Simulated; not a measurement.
# PtS2 monolayer (1T): optical mode 2 Eg to Ag single part against strain, fitted and tested on a withheld row

System: PtS2 monolayer (1T), 1 Pt and 2 S in the cell. From the study “PtS2 monolayer (1T): modes against uniaxial strain along a, the zigzag direction, with the width clamped”.

Method: DFT PBEsol, scalar-relativistic, plane waves, PAW; PAW set soft_1. Settings shared by all rows: cutoff 420 eV. The width is clamped, so the contraction across the strain that a free sheet shows is left out. These are harmonic frequencies at zero temperature: anharmonic shifts, linewidths and thermal expansion are left out. Spin-orbit coupling is left out, which can matter for the heavy elements here. The starting cell was built on a prototype and not taken from a measurement. The PAW files were made for PBE; the program adapts parts of them to the functional of the run, but their partial waves stay those of PBE, an approximation that was not tested in this session. Only the zone centre was solved, so an instability at another wavevector cannot show here.

Optical modes are counted from below at rest and tracked from member to member by their patterns, and modes that stay within 0.3 cm⁻¹ of each other stand once; the cell is clamped and the atoms are relaxed.

Computed values, one withheld:

```csv
strain (%),optical mode 2 Eg to Ag single part (cm⁻¹)
-3,299.82
-2,299.86
-1,299.93
0,300.02
1,300.13
2,?
3,300.40
4,300.55
5,300.63
```

What optical mode 2 Eg to Ag single part should the row at strain = 2 % hold? Fit a suitable law to the other rows.

**Law.** A mode that keeps its pattern shifts smoothly with strain, linearly at first; a cubic holds the slope and its change. In symbols, ω = c0 + c1 x + c2 x² + c3 x³, x in %, with optical mode 2 Eg to Ag single part in cm⁻¹.

**Fit.** Least squares on 8 rows gives c0 = 300.021, c1 = 0.11083, c2 = 0.010417 and c3 = -0.0015742.

```csv
strain (%),computed,fit,computed − fit
-3,299.82,299.825,-0.005
-2,299.86,299.854,0.006
-1,299.93,299.922,0.008
0,300.02,300.021,-0.001
1,300.13,300.141,-0.011
3,300.40,300.405,-0.005
4,300.55,300.530,0.020
5,300.63,300.639,-0.009
```

At zero strain the mode shifts by 0.111 cm⁻¹, or 0.0369 %, for each percent of strain.

**Prediction.** At strain = 2 % the law predicts 300.272 cm⁻¹. The computed value is 300.24 cm⁻¹, 0.032 below the prediction (under 0.1 % of it). The row lies between fitted rows, so this is an interpolation. The miss is 3.3 times the rms residual of the fit, 0.010.

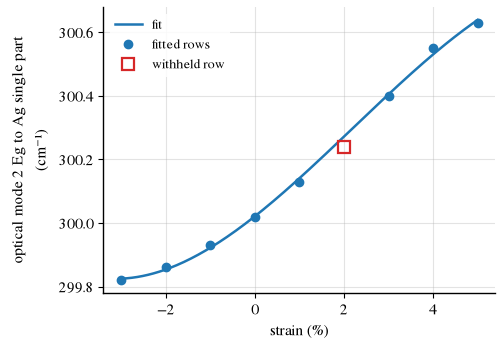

The rows, the fitted law and the withheld row.

Wall times in the study that this comes from, which may hold more runs than are used here (PBEsol, PtS2, 3 atoms, cutoff 420 eV), all on 4 threads of Arm Neoverse V2, shared host:

| run | k-mesh | runs | wall time |
| --- | --- | --- | --- |
| cell relaxation | 6×6×1 | 1 | 4.8 s |
| cell relaxation | 9×9×1 | 2 | 5 to 5.8 s each |
| DFPT phonons | 9×9×1 | 9 | 28 to 52 s each |
| relaxation of atoms | 9×9×1 | 8 | 10 to 13 s each |

[Logs are printed without paths, hosts, clocks, repeated set-up lines and the standing remarks that a program may print on its own settings, such as how far it seeks lower states.]

[Hosts, paths, dates, database ids (printed as entryN), source tags and the programs' standing remarks are cut or masked in the printed files.]
